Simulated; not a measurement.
## Ta2N monolayer: vibrational entropy S against temperature, fitted and tested on a withheld row

System: Ta2N monolayer, 1 N and 2 Ta in the cell. Cell as run: a = 3.093, b = 3.093, c = 28.600 Å, angles 90.0, 90.0, 120.0°, 3 atoms. From the study “Ta2N monolayer: from the cell to its phonons”.

Method: DFT PBE, scalar-relativistic, plane waves, PAW. Settings shared by all rows: cutoff 420 eV, 18×18×1 k-mesh, 6×6×1 q-mesh, Methfessel-Paxton occupations, smearing width 0.2 eV. Values taken over the cell's volume include its vacuum. The program's warnings: eigensolver not converged, symmetry narrowed by fft grid and vibrations at or below zero. No mode is imaginary at the 7 irreducible wavevectors solved, but between them the interpolated path dips to 3.3i cm⁻¹, so stability is not settled. The phonon runs are without spin polarisation, although the cell has an odd electron count. In a sheet or slab the interpolated bending branch near Γ is rough, since the rotational sum rule isn't imposed. Spin-orbit coupling is left out, which can matter for the heavy elements here. A phonon run warned that its eigensolver left some bands unconverged in a pass. The starting cell was built on a prototype and not taken from a measurement.

Harmonic thermodynamic functions per atom, from the density of states. Interpolated from a 6×6×1 q mesh.

Computed values, one withheld:

```tsv
temperature (K)	vibrational entropy S (J/mol-atom/K)
0	0.00
100	10.98
200	21.98
300	30.05
400	36.37
500	41.50
600	?
700	49.49
800	52.71
900	55.58
1000	58.15
```

Q: What vibrational entropy S should the row at temperature = 600 K hold? Fit a suitable law to the other rows.

**Law.** At high temperature the harmonic entropy is S = 3R [ln(T/θ₀) + 1] + b/T², with kθ₀ the geometric mean of ħω, so S − 3R ln T is a straight line in 1/T² (3R = 24.943 J/(mol K), T in K). Only rows from 300 K up are used. In symbols, S − 3R ln T = c0 + c1 (10⁴/T²), with vibrational entropy S in J/mol-atom/K.

**Fit.** Least squares on 7 rows: the means are 0.0388556 for 10⁴/T² and -113.572 for S − 3R ln T; the sums about the means are Sxx = 0.00819644 and Sxy = 0.156866. So c1 = Sxy/Sxx = 19.1382 and c0 = -113.572 − c1 × 0.0388556 = -114.316.

```tsv
temperature (K)	10⁴/T²	S − 3R ln T	computed	fit	computed − fit
300	0.11111	-112.2217	30.05	30.082	-0.032
400	0.0625	-113.0775	36.37	36.328	0.042
500	0.04	-113.5135	41.50	41.463	0.037
700	0.020408	-113.9162	49.49	49.481	0.009
800	0.015625	-114.0269	52.71	52.720	-0.010
900	0.012346	-114.0949	55.58	55.595	-0.015
1000	0.01	-114.1529	58.15	58.178	-0.028
```

The intercept is 3R (1 − ln θ₀), so θ₀ = exp(1 − c0/3R) = 266 K, or 185 cm⁻¹.

**Prediction.** At temperature = 600 K, 10⁴/T² = 0.027778, the fit gives S − 3R ln T = -113.7844, so the law predicts 45.777 J/mol-atom/K. The computed value is 45.80 J/mol-atom/K, 0.023 above the prediction (0.1 % of it). The row lies between fitted rows, so this is an interpolation.

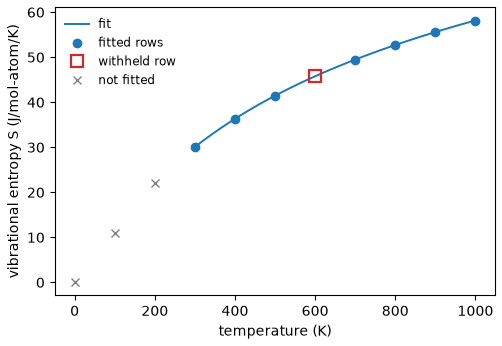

The rows, the fitted law and the withheld row.

Run time: 22 min on 4 threads of Arm Neoverse V1, shared host (DFPT phonons, PBE, Ta2N, 3 atoms, k-mesh 18×18×1, cutoff 420 eV, q-mesh 6×6×1).

[Logs are printed without paths, hosts, clocks, repeated set-up lines and the standing remarks that a program may print on its own settings, such as how far it seeks lower states.]

[Hosts, paths, dates, database ids (printed as entryN), source tags and the programs' standing remarks are cut or masked in the printed files.]
